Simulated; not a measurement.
## Molecular dynamics of WH$_{6}$O (part 1 of 6)

The run: molecular dynamics of WH$_{6}$O. Method and program: RKS r2SCAN-D4/def2-SVP.

It belongs to a series of runs on one base structure; here: dynamics from the start. Figures and captions count atoms from 1; the log counts them from 0 in places.

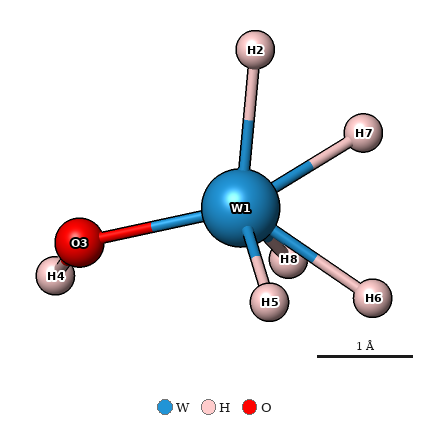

The input geometry (ball-and-stick view, seen at a tilt; atoms are numbered from 1 in the order of the input). Sticks mark near contacts. Bond lengths as drawn: H–O 0.97 Å, H–W 1.66 to 1.71 Å and O–W 1.87 Å.

Summary

```tsv
quantity	value
outcome	finished
mean temperature over the second half	1540 K
trajectory	300 steps, 150 fs
ensemble	nve
temperature in the input	3000.0 K
time step	0.5 fs
potential energy (last step)	−3966.1025 eV
mean-field energy (last step)	−3966.0716 eV
largest force (length of the vector) (last step)	2.042 eV/Å
hardware	1 thread of Intel Xeon (Granite Rapids), 32 GiB of memory available, shared host
wall time	10 min
peak memory	0.17 GiB
```

Notes

So short a trajectory is not equilibrated.

Input
```yaml
crystal:
  periodic: [false, false, false]
  atoms:
    - { symbol: W, position_ang: [0.218531, 0.110249, 0.294793] }
    - { symbol: H, position_ang: [-0.187798, -0.509408, 1.83225] }
    - { symbol: O, position_ang: [2.056893, -0.078468, -0.016623] }
    - { symbol: H, position_ang: [2.527636, -0.587022, -0.690363] }
    - { symbol: H, position_ang: [-0.255345, 1.735666, 0.078025] }
    - { symbol: H, position_ang: [-1.007564, 0.378579, -0.829513] }
    - { symbol: H, position_ang: [-0.963206, -1.090687, 0.318544] }
    - { symbol: H, position_ang: [0.107954, -0.910809, -1.006813] }
basis:
  gaussian: { orbitals: def2-SVP }
hamiltonian:
  xc: r2scan
  dispersion: d4
md:
  timestep: 0.5
  n_steps: 300
  ensemble: nve
  temperature: 3000.0
  initial_velocities: maxwell_boltzmann
  seed: 870019
```

Run as:
```bash
dft run input.yaml --threads 1 --pin off --max-ram 2048MiB --backend cpu --events-out ev --progress --plain --runs-dir out
```

Log
```
Engine: dft, x86_64-unknown-linux-gnu
Functional definition: r2SCAN
  parameter k0 = 0.174
  parameter k1 = 0.065
  parameter a1 = 4.9479
  exchange = r2scan_x(k0 = k0, k1 = k1, a1 = a1)
  correlation = r2scan_c
798 factors; their error is unknown
mean field evaluation 1: about -3963.1642 eV, gradient 4.7e1 eV
mean field evaluation 2: about -3929.3165 eV, gradient 1.4e2 eV
mean field evaluation 4: about -3966.9459 eV, gradient 1.3e1 eV
mean field evaluation 8: about -3967.3865 eV, gradient 6.6e-2 eV
mean field evaluation 16: about -3967.3526 eV, gradient 3.2e-5 eV
mean field -3967.35260410 eV, -145.7975190325 hartree, gradient 5.9e-6 eV, S^2 0.000000; 0 other end points of the search recorded, 0 dependent functions left out
the calculation of the forces begins
reference -3967.35262195 eV, -145.7975196886 hartree; 14, 14 occupied and 62, 62 virtual orbitals, 798 factors
md step     0: t =     0.00 fs  T =  3000.0 K  F+E_penalty+E_count = -3967.38375901 eV  E_kin = 2.326680 eV  conserved = -3965.05707903 eV  (29 SCF iters)
these checks for a lower state are left out or cut short: starts, cluster_reference, orbital_swaps, neighbouring_geometries, increment
798 factors; their error is unknown
mean field -3967.31675368 eV, -145.7962015540 hartree, gradient 9.3e-6 eV, S^2 0.000000; 0 other end points of the search recorded, 0 dependent functions left out
the calculation of the forces begins
reference -3967.31677159 eV, -145.7962022122 hartree; 14, 14 occupied and 62, 62 virtual orbitals, 798 factors
md step     1: t =     0.50 fs  T =  2954.9 K  F+E_penalty+E_count = -3967.34786526 eV  E_kin = 2.291696 eV  conserved = -3965.05616878 eV  (31 SCF iters, 13 dispersion substeps)
[... from here on the SCF iterations and repeated set-up lines of each step are left out, up to the last step ...]
md step     2: t =     1.00 fs  T =  2829.4 K  F+E_penalty+E_count = -3967.24926330 eV  E_kin = 2.194400 eV  conserved = -3965.05486351 eV  (32 SCF iters, 13 dispersion substeps)
md step     3: t =     1.50 fs  T =  2647.4 K  F+E_penalty+E_count = -3967.10665912 eV  E_kin = 2.053192 eV  conserved = -3965.05346721 eV  (32 SCF iters, 13 dispersion substeps)
md step     4: t =     2.00 fs  T =  2435.0 K  F+E_penalty+E_count = -3966.94072144 eV  E_kin = 1.888515 eV  conserved = -3965.05220691 eV  (32 SCF iters, 13 dispersion substeps)
md step     5: t =     2.50 fs  T =  2216.6 K  F+E_penalty+E_count = -3966.77036591 eV  E_kin = 1.719125 eV  conserved = -3965.05124082 eV  (32 SCF iters, 13 dispersion substeps)
md step     6: t =     3.00 fs  T =  2010.8 K  F+E_penalty+E_count = -3966.61012906 eV  E_kin = 1.559463 eV  conserved = -3965.05066626 eV  (32 SCF iters, 13 dispersion substeps)
md step     7: t =     3.50 fs  T =  1828.5 K  F+E_penalty+E_count = -3966.46858476 eV  E_kin = 1.418082 eV  conserved = -3965.05050290 eV  (32 SCF iters, 13 dispersion substeps)
md step     8: t =     4.00 fs  T =  1672.8 K  F+E_penalty+E_count = -3966.34805511 eV  E_kin = 1.297390 eV  conserved = -3965.05066555 eV  (32 SCF iters, 13 dispersion substeps)
md step     9: t =     4.50 fs  T =  1540.8 K  F+E_penalty+E_count = -3966.24596527 eV  E_kin = 1.195001 eV  conserved = -3965.05096444 eV  (32 SCF iters, 13 dispersion substeps)
md step    10: t =     5.00 fs  T =  1426.8 K  F+E_penalty+E_count = -3966.15776278 eV  E_kin = 1.106595 eV  conserved = -3965.05116748 eV  (32 SCF iters, 13 dispersion substeps)
md step    11: t =     5.50 fs  T =  1327.1 K  F+E_penalty+E_count = -3966.08039819 eV  E_kin = 1.029276 eV  conserved = -3965.05112249 eV  (32 SCF iters, 13 dispersion substeps)
md step    12: t =     6.00 fs  T =  1242.5 K  F+E_penalty+E_count = -3966.01448301 eV  E_kin = 0.963601 eV  conserved = -3965.05088194 eV  (33 SCF iters, 13 dispersion substeps)
md step    13: t =     6.50 fs  T =  1176.8 K  F+E_penalty+E_count = -3965.96340010 eV  E_kin = 0.912711 eV  conserved = -3965.05068930 eV  (33 SCF iters, 13 dispersion substeps)
md step    14: t =     7.00 fs  T =  1133.3 K  F+E_penalty+E_count = -3965.92970434 eV  E_kin = 0.878930 eV  conserved = -3965.05077477 eV  (33 SCF iters, 13 dispersion substeps)
md step    15: t =     7.50 fs  T =  1109.7 K  F+E_penalty+E_count = -3965.91179941 eV  E_kin = 0.860661 eV  conserved = -3965.05113837 eV  (33 SCF iters, 13 dispersion substeps)
md step    16: t =     8.00 fs  T =  1099.1 K  F+E_penalty+E_count = -3965.90395264 eV  E_kin = 0.852389 eV  conserved = -3965.05156317 eV  (33 SCF iters, 13 dispersion substeps)
md step    17: t =     8.50 fs  T =  1092.9 K  F+E_penalty+E_count = -3965.89946930 eV  E_kin = 0.847635 eV  conserved = -3965.05183479 eV  (33 SCF iters, 13 dispersion substeps)
md step    18: t =     9.00 fs  T =  1085.8 K  F+E_penalty+E_count = -3965.89396871 eV  E_kin = 0.842065 eV  conserved = -3965.05190366 eV  (30 SCF iters, 13 dispersion substeps)
md step    19: t =     9.50 fs  T =  1075.9 K  F+E_penalty+E_count = -3965.88630651 eV  E_kin = 0.834430 eV  conserved = -3965.05187631 eV  (33 SCF iters, 13 dispersion substeps)
md step    20: t =    10.00 fs  T =  1064.1 K  F+E_penalty+E_count = -3965.87714588 eV  E_kin = 0.825239 eV  conserved = -3965.05190670 eV  (32 SCF iters, 13 dispersion substeps)
md step    21: t =    10.50 fs  T =  1050.3 K  F+E_penalty+E_count = -3965.86670581 eV  E_kin = 0.814605 eV  conserved = -3965.05210072 eV  (33 SCF iters, 13 dispersion substeps)
md step    22: t =    11.00 fs  T =  1032.4 K  F+E_penalty+E_count = -3965.85314684 eV  E_kin = 0.800678 eV  conserved = -3965.05246880 eV  (33 SCF iters, 13 dispersion substeps)
md step    23: t =    11.50 fs  T =  1005.0 K  F+E_penalty+E_count = -3965.83238665 eV  E_kin = 0.779475 eV  conserved = -3965.05291116 eV  (33 SCF iters, 13 dispersion substeps)
md step    24: t =    12.00 fs  T =   962.4 K  F+E_penalty+E_count = -3965.79960359 eV  E_kin = 0.746379 eV  conserved = -3965.05322448 eV  (33 SCF iters, 13 dispersion substeps)
md step    25: t =    12.50 fs  T =   901.5 K  F+E_penalty+E_count = -3965.75229804 eV  E_kin = 0.699157 eV  conserved = -3965.05314150 eV  (33 SCF iters, 13 dispersion substeps)
md step    26: t =    13.00 fs  T =   827.5 K  F+E_penalty+E_count = -3965.69420664 eV  E_kin = 0.641770 eV  conserved = -3965.05243676 eV  (33 SCF iters, 13 dispersion substeps)
md step    27: t =    13.50 fs  T =   757.2 K  F+E_penalty+E_count = -3965.63838887 eV  E_kin = 0.587282 eV  conserved = -3965.05110671 eV  (31 SCF iters, 13 dispersion substeps)
md step    28: t =    14.00 fs  T =   718.6 K  F+E_penalty+E_count = -3965.60684781 eV  E_kin = 0.557315 eV  conserved = -3965.04953270 eV  (31 SCF iters, 13 dispersion substeps)
md step    29: t =    14.50 fs  T =   742.7 K  F+E_penalty+E_count = -3965.62447484 eV  E_kin = 0.576036 eV  conserved = -3965.04843920 eV  (32 SCF iters, 13 dispersion substeps)
md step    30: t =    15.00 fs  T =   850.5 K  F+E_penalty+E_count = -3965.70816969 eV  E_kin = 0.659637 eV  conserved = -3965.04853246 eV  (32 SCF iters, 13 dispersion substeps)
md step    31: t =    15.50 fs  T =  1039.9 K  F+E_penalty+E_count = -3965.85647502 eV  E_kin = 0.806470 eV  conserved = -3965.05000501 eV  (32 SCF iters, 13 dispersion substeps)
md step    32: t =    16.00 fs  T =  1282.2 K  F+E_penalty+E_count = -3966.04676717 eV  E_kin = 0.994429 eV  conserved = -3965.05233850 eV  (31 SCF iters, 13 dispersion substeps)
md step    33: t =    16.50 fs  T =  1532.1 K  F+E_penalty+E_count = -3966.24282763 eV  E_kin = 1.188207 eV  conserved = -3965.05462042 eV  (31 SCF iters, 13 dispersion substeps)
md step    34: t =    17.00 fs  T =  1743.6 K  F+E_penalty+E_count = -3966.40839305 eV  E_kin = 1.352295 eV  conserved = -3965.05609815 eV  (30 SCF iters, 13 dispersion substeps)
md step    35: t =    17.50 fs  T =  1885.4 K  F+E_penalty+E_count = -3966.51873379 eV  E_kin = 1.462224 eV  conserved = -3965.05651002 eV  (31 SCF iters, 13 dispersion substeps)
md step    36: t =    18.00 fs  T =  1945.9 K  F+E_penalty+E_count = -3966.56520883 eV  E_kin = 1.509181 eV  conserved = -3965.05602747 eV  (31 SCF iters, 13 dispersion substeps)
md step    37: t =    18.50 fs  T =  1931.8 K  F+E_penalty+E_count = -3966.55321628 eV  E_kin = 1.498203 eV  conserved = -3965.05501324 eV  (31 SCF iters, 13 dispersion substeps)
md step    38: t =    19.00 fs  T =  1860.8 K  F+E_penalty+E_count = -3966.49695063 eV  E_kin = 1.443138 eV  conserved = -3965.05381245 eV  (30 SCF iters, 13 dispersion substeps)
md step    39: t =    19.50 fs  T =  1755.3 K  F+E_penalty+E_count = -3966.41403939 eV  E_kin = 1.361354 eV  conserved = -3965.05268542 eV  (31 SCF iters, 13 dispersion substeps)
md step    40: t =    20.00 fs  T =  1636.9 K  F+E_penalty+E_count = -3966.32133292 eV  E_kin = 1.269524 eV  conserved = -3965.05180886 eV  (32 SCF iters, 13 dispersion substeps)
md step    41: t =    20.50 fs  T =  1522.4 K  F+E_penalty+E_count = -3966.23199275 eV  E_kin = 1.180706 eV  conserved = -3965.05128718 eV  (32 SCF iters, 13 dispersion substeps)
md step    42: t =    21.00 fs  T =  1421.7 K  F+E_penalty+E_count = -3966.15378682 eV  E_kin = 1.102642 eV  conserved = -3965.05114462 eV  (32 SCF iters, 13 dispersion substeps)
md step    43: t =    21.50 fs  T =  1337.6 K  F+E_penalty+E_count = -3966.08872971 eV  E_kin = 1.037428 eV  conserved = -3965.05130196 eV  (32 SCF iters, 13 dispersion substeps)
md step    44: t =    22.00 fs  T =  1267.2 K  F+E_penalty+E_count = -3966.03435139 eV  E_kin = 0.982775 eV  conserved = -3965.05157652 eV  (33 SCF iters, 13 dispersion substeps)
md step    45: t =    22.50 fs  T =  1205.3 K  F+E_penalty+E_count = -3965.98651168 eV  E_kin = 0.934770 eV  conserved = -3965.05174184 eV  (32 SCF iters, 13 dispersion substeps)
md step    46: t =    23.00 fs  T =  1149.0 K  F+E_penalty+E_count = -3965.94277394 eV  E_kin = 0.891116 eV  conserved = -3965.05165750 eV  (33 SCF iters, 13 dispersion substeps)
md step    47: t =    23.50 fs  T =  1099.9 K  F+E_penalty+E_count = -3965.90439058 eV  E_kin = 0.853001 eV  conserved = -3965.05139002 eV  (33 SCF iters, 13 dispersion substeps)
md step    48: t =    24.00 fs  T =  1062.5 K  F+E_penalty+E_count = -3965.87519035 eV  E_kin = 0.824002 eV  conserved = -3965.05118809 eV  (32 SCF iters, 13 dispersion substeps)
md step    49: t =    24.50 fs  T =  1040.1 K  F+E_penalty+E_count = -3965.85789250 eV  E_kin = 0.806630 eV  conserved = -3965.05126213 eV  (32 SCF iters, 13 dispersion substeps)
md step    50: t =    25.00 fs  T =  1030.9 K  F+E_penalty+E_count = -3965.85107127 eV  E_kin = 0.799497 eV  conserved = -3965.05157450 eV  (33 SCF iters, 13 dispersion substeps)
md step    51: t =    25.50 fs  T =  1028.7 K  F+E_penalty+E_count = -3965.84973120 eV  E_kin = 0.797847 eV  conserved = -3965.05188414 eV  (32 SCF iters, 13 dispersion substeps)
md step    52: t =    26.00 fs  T =  1027.5 K  F+E_penalty+E_count = -3965.84886219 eV  E_kin = 0.796880 eV  conserved = -3965.05198193 eV  (32 SCF iters, 13 dispersion substeps)
md step    53: t =    26.50 fs  T =  1024.8 K  F+E_penalty+E_count = -3965.84663444 eV  E_kin = 0.794791 eV  conserved = -3965.05184393 eV  (33 SCF iters, 13 dispersion substeps)
md step    54: t =    27.00 fs  T =  1022.9 K  F+E_penalty+E_count = -3965.84491531 eV  E_kin = 0.793312 eV  conserved = -3965.05160294 eV  (32 SCF iters, 13 dispersion substeps)
md step    55: t =    27.50 fs  T =  1026.3 K  F+E_penalty+E_count = -3965.84739936 eV  E_kin = 0.795964 eV  conserved = -3965.05143542 eV  (32 SCF iters, 13 dispersion substeps)
md step    56: t =    28.00 fs  T =  1038.6 K  F+E_penalty+E_count = -3965.85695712 eV  E_kin = 0.805480 eV  conserved = -3965.05147670 eV  (32 SCF iters, 13 dispersion substeps)
md step    57: t =    28.50 fs  T =  1059.5 K  F+E_penalty+E_count = -3965.87352769 eV  E_kin = 0.821740 eV  conserved = -3965.05178774 eV  (31 SCF iters, 13 dispersion substeps)
md step    58: t =    29.00 fs  T =  1084.2 K  F+E_penalty+E_count = -3965.89316670 eV  E_kin = 0.840826 eV  conserved = -3965.05234115 eV  (33 SCF iters, 13 dispersion substeps)
md step    59: t =    29.50 fs  T =  1103.0 K  F+E_penalty+E_count = -3965.90847933 eV  E_kin = 0.855464 eV  conserved = -3965.05301528 eV  (33 SCF iters, 13 dispersion substeps)
md step    60: t =    30.00 fs  T =  1105.0 K  F+E_penalty+E_count = -3965.91056485 eV  E_kin = 0.856980 eV  conserved = -3965.05358474 eV  (32 SCF iters, 13 dispersion substeps)
md step    61: t =    30.50 fs  T =  1081.5 K  F+E_penalty+E_count = -3965.89252252 eV  E_kin = 0.838778 eV  conserved = -3965.05374417 eV  (32 SCF iters, 13 dispersion substeps)
md step    62: t =    31.00 fs  T =  1032.6 K  F+E_penalty+E_count = -3965.85403713 eV  E_kin = 0.800828 eV  conserved = -3965.05320929 eV  (32 SCF iters, 13 dispersion substeps)
md step    63: t =    31.50 fs  T =   971.5 K  F+E_penalty+E_count = -3965.80539134 eV  E_kin = 0.753471 eV  conserved = -3965.05192058 eV  (32 SCF iters, 13 dispersion substeps)
md step    64: t =    32.00 fs  T =   925.3 K  F+E_penalty+E_count = -3965.76788896 eV  E_kin = 0.717641 eV  conserved = -3965.05024801 eV  (33 SCF iters, 13 dispersion substeps)
md step    65: t =    32.50 fs  T =   926.9 K  F+E_penalty+E_count = -3965.76786555 eV  E_kin = 0.718893 eV  conserved = -3965.04897226 eV  (33 SCF iters, 15 dispersion substeps)
md step    66: t =    33.00 fs  T =  1000.7 K  F+E_penalty+E_count = -3965.82494437 eV  E_kin = 0.776079 eV  conserved = -3965.04886513 eV  (32 SCF iters, 15 dispersion substeps)
md step    67: t =    33.50 fs  T =  1148.4 K  F+E_penalty+E_count = -3965.94076963 eV  E_kin = 0.890654 eV  conserved = -3965.05011604 eV  (32 SCF iters, 15 dispersion substeps)
md step    68: t =    34.00 fs  T =  1346.3 K  F+E_penalty+E_count = -3966.09632959 eV  E_kin = 1.044172 eV  conserved = -3965.05215745 eV  (31 SCF iters, 15 dispersion substeps)
md step    69: t =    34.50 fs  T =  1555.2 K  F+E_penalty+E_count = -3966.26026830 eV  E_kin = 1.206184 eV  conserved = -3965.05408439 eV  (31 SCF iters, 15 dispersion substeps)
md step    70: t =    35.00 fs  T =  1736.9 K  F+E_penalty+E_count = -3966.40229374 eV  E_kin = 1.347063 eV  conserved = -3965.05523055 eV  (31 SCF iters, 15 dispersion substeps)
md step    71: t =    35.50 fs  T =  1867.0 K  F+E_penalty+E_count = -3966.50339812 eV  E_kin = 1.447979 eV  conserved = -3965.05541879 eV  (31 SCF iters, 15 dispersion substeps)
md step    72: t =    36.00 fs  T =  1939.4 K  F+E_penalty+E_count = -3966.55897262 eV  E_kin = 1.504119 eV  conserved = -3965.05485370 eV  (31 SCF iters, 15 dispersion substeps)
md step    73: t =    36.50 fs  T =  1962.7 K  F+E_penalty+E_count = -3966.57606439 eV  E_kin = 1.522165 eV  conserved = -3965.05389956 eV  (31 SCF iters, 15 dispersion substeps)
md step    74: t =    37.00 fs  T =  1953.5 K  F+E_penalty+E_count = -3966.56797610 eV  E_kin = 1.515063 eV  conserved = -3965.05291265 eV  (32 SCF iters, 15 dispersion substeps)
md step    75: t =    37.50 fs  T =  1929.7 K  F+E_penalty+E_count = -3966.54878288 eV  E_kin = 1.496618 eV  conserved = -3965.05216476 eV  (33 SCF iters, 15 dispersion substeps)
md step    76: t =    38.00 fs  T =  1904.8 K  F+E_penalty+E_count = -3966.52908254 eV  E_kin = 1.477274 eV  conserved = -3965.05180900 eV  (33 SCF iters, 15 dispersion substeps)
md step    77: t =    38.50 fs  T =  1884.7 K  F+E_penalty+E_count = -3966.51358472 eV  E_kin = 1.461724 eV  conserved = -3965.05186078 eV  (29 SCF iters, 15 dispersion substeps)
md step    78: t =    39.00 fs  T =  1867.9 K  F+E_penalty+E_count = -3966.50085477 eV  E_kin = 1.448659 eV  conserved = -3965.05219550 eV  (33 SCF iters, 15 dispersion substeps)
md step    79: t =    39.50 fs  T =  1847.3 K  F+E_penalty+E_count = -3966.48523606 eV  E_kin = 1.432659 eV  conserved = -3965.05257703 eV  (33 SCF iters, 15 dispersion substeps)
md step    80: t =    40.00 fs  T =  1815.1 K  F+E_penalty+E_count = -3966.46044060 eV  E_kin = 1.407695 eV  conserved = -3965.05274558 eV  (32 SCF iters, 15 dispersion substeps)
md step    81: t =    40.50 fs  T =  1767.6 K  F+E_penalty+E_count = -3966.42341766 eV  E_kin = 1.370857 eV  conserved = -3965.05256094 eV  (33 SCF iters, 15 dispersion substeps)
md step    82: t =    41.00 fs  T =  1707.5 K  F+E_penalty+E_count = -3966.37636148 eV  E_kin = 1.324238 eV  conserved = -3965.05212334 eV  (33 SCF iters, 15 dispersion substeps)
md step    83: t =    41.50 fs  T =  1642.0 K  F+E_penalty+E_count = -3966.32519565 eV  E_kin = 1.273471 eV  conserved = -3965.05172477 eV  (33 SCF iters, 15 dispersion substeps)
md step    84: t =    42.00 fs  T =  1577.9 K  F+E_penalty+E_count = -3966.27535670 eV  E_kin = 1.223757 eV  conserved = -3965.05159933 eV  (33 SCF iters, 15 dispersion substeps)
md step    85: t =    42.50 fs  T =  1517.3 K  F+E_penalty+E_count = -3966.22845441 eV  E_kin = 1.176748 eV  conserved = -3965.05170644 eV  (33 SCF iters, 15 dispersion substeps)
md step    86: t =    43.00 fs  T =  1458.4 K  F+E_penalty+E_count = -3966.18284117 eV  E_kin = 1.131043 eV  conserved = -3965.05179786 eV  (33 SCF iters, 15 dispersion substeps)
md step    87: t =    43.50 fs  T =  1399.6 K  F+E_penalty+E_count = -3966.13718208 eV  E_kin = 1.085510 eV  conserved = -3965.05167234 eV  (33 SCF iters, 15 dispersion substeps)
md step    88: t =    44.00 fs  T =  1343.7 K  F+E_penalty+E_count = -3966.09344403 eV  E_kin = 1.042118 eV  conserved = -3965.05132623 eV  (32 SCF iters, 15 dispersion substeps)
md step    89: t =    44.50 fs  T =  1297.3 K  F+E_penalty+E_count = -3966.05702939 eV  E_kin = 1.006121 eV  conserved = -3965.05090840 eV  (33 SCF iters, 15 dispersion substeps)
md step    90: t =    45.00 fs  T =  1268.7 K  F+E_penalty+E_count = -3966.03456534 eV  E_kin = 0.983966 eV  conserved = -3965.05059961 eV  (33 SCF iters, 15 dispersion substeps)
md step    91: t =    45.50 fs  T =  1264.3 K  F+E_penalty+E_count = -3966.03110655 eV  E_kin = 0.980576 eV  conserved = -3965.05053064 eV  (32 SCF iters, 15 dispersion substeps)
md step    92: t =    46.00 fs  T =  1285.9 K  F+E_penalty+E_count = -3966.04803457 eV  E_kin = 0.997271 eV  conserved = -3965.05076345 eV  (33 SCF iters, 15 dispersion substeps)
md step    93: t =    46.50 fs  T =  1329.0 K  F+E_penalty+E_count = -3966.08204274 eV  E_kin = 1.030745 eV  conserved = -3965.05129767 eV  (32 SCF iters, 15 dispersion substeps)
md step    94: t =    47.00 fs  T =  1383.6 K  F+E_penalty+E_count = -3966.12515770 eV  E_kin = 1.073084 eV  conserved = -3965.05207358 eV  (32 SCF iters, 15 dispersion substeps)
md step    95: t =    47.50 fs  T =  1434.8 K  F+E_penalty+E_count = -3966.16576752 eV  E_kin = 1.112807 eV  conserved = -3965.05296046 eV  (30 SCF iters, 15 dispersion substeps)
md step    96: t =    48.00 fs  T =  1466.1 K  F+E_penalty+E_count = -3966.19082170 eV  E_kin = 1.137084 eV  conserved = -3965.05373721 eV  (33 SCF iters, 15 dispersion substeps)
md step    97: t =    48.50 fs  T =  1463.8 K  F+E_penalty+E_count = -3966.18936122 eV  E_kin = 1.135243 eV  conserved = -3965.05411827 eV  (31 SCF iters, 13 dispersion substeps)
md step    98: t =    49.00 fs  T =  1422.2 K  F+E_penalty+E_count = -3966.15687760 eV  E_kin = 1.103019 eV  conserved = -3965.05385818 eV  (31 SCF iters, 13 dispersion substeps)
md step    99: t =    49.50 fs  T =  1348.5 K  F+E_penalty+E_count = -3966.09879892 eV  E_kin = 1.045868 eV  conserved = -3965.05293128 eV  (30 SCF iters, 13 dispersion substeps)
md step   100: t =    50.00 fs  T =  1262.1 K  F+E_penalty+E_count = -3966.03048867 eV  E_kin = 0.978838 eV  conserved = -3965.05165071 eV  (31 SCF iters, 13 dispersion substeps)
md step   101: t =    50.50 fs  T =  1188.4 K  F+E_penalty+E_count = -3965.97225798 eV  E_kin = 0.921708 eV  conserved = -3965.05055036 eV  (31 SCF iters, 13 dispersion substeps)
md step   102: t =    51.00 fs  T =  1149.2 K  F+E_penalty+E_count = -3965.94131245 eV  E_kin = 0.891239 eV  conserved = -3965.05007304 eV  (32 SCF iters, 13 dispersion substeps)
md step   103: t =    51.50 fs  T =  1153.8 K  F+E_penalty+E_count = -3965.94519163 eV  E_kin = 0.894861 eV  conserved = -3965.05033043 eV  (32 SCF iters, 13 dispersion substeps)
md step   104: t =    52.00 fs  T =  1197.9 K  F+E_penalty+E_count = -3965.98016472 eV  E_kin = 0.929067 eV  conserved = -3965.05109790 eV  (32 SCF iters, 13 dispersion substeps)
```
